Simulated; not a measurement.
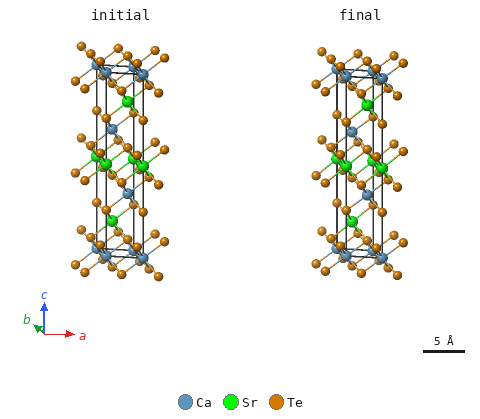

The structure of a crystal of SrCaTe₂ (a generated structure, set up in R-3m) before (left) and after (right) a relaxation, at one scale.

The picture is a ball-and-stick view of the conventional cell (3 times the calculation's cell), seen slightly off an axis. Lengths and directions refer to the drawn axes.

All numbers below come from DFT, PBE, plane waves, PAW.

The input:
```yaml
crystal:
  lattice:
    - [2.3710085868, 1.3689024459, 7.743681618]
    - [-2.3710085868, 1.3689024459, 7.743681618]
    - [0.0, -2.7378048917, 7.743681618]
  atoms:
    - { symbol: Ca, position: [1.0, 0.0, 0.0] }
    - { symbol: Sr, position: [0.5, 0.5, 0.5] }
    - { symbol: Te, position: [0.25, 0.25, 0.25] }
    - { symbol: Te, position: [0.75, 0.75, 0.75] }
kpoints:
  mp_grid: { grid: [6, 6, 6] }
hamiltonian:
  xc: pbe
scf:
  occupations: { method: fermi_dirac, width: 0.02 }
relax:
  f_tol: 0.005
  cell: {}
```

Launched with:
```bash
dft run input.yaml --threads 2 --pin off --max-ram 2211MiB --backend cpu --events-out ev --progress --plain --runs-dir out
```

### Summarise the run.

Over 3 accepted moves (4 points after the start) the energy falls by 0.109 eV per cell of the calculation. Largest force component: 0.44 eV/Å at the start, 0.00047 eV/Å at the end. The pressure goes from −1.93 to 0.00 GPa. The SCF was repeated once at an unchanged geometry on a basis and grid sized afresh for the cell, which shifted the energy by 0.7 meV per cell of the calculation at most. The largest moves relative to the cell, 0.098 Å, are those of Te3 and Te4. Te3 goes along +c. Ca and Sr stay in place. Cell: a = b 4.742 → 4.636 Å (−2.2 %), c 23.231 → 22.713 Å (−2.2 %). Volume −6.6 %. Some distances before and after: Ca1–Te3 3.353 → 3.223 Å, Sr2–Te3 3.353 → 3.335 Å. Bond angles that change, for instance: Ca1–Te4–Sr2 180.0° → 177.2°. The space group stays R-3m (No. 166). Cost: 24 s on 2 threads of Arm Neoverse V1, with other jobs on the host, peak memory 0.47 GiB.
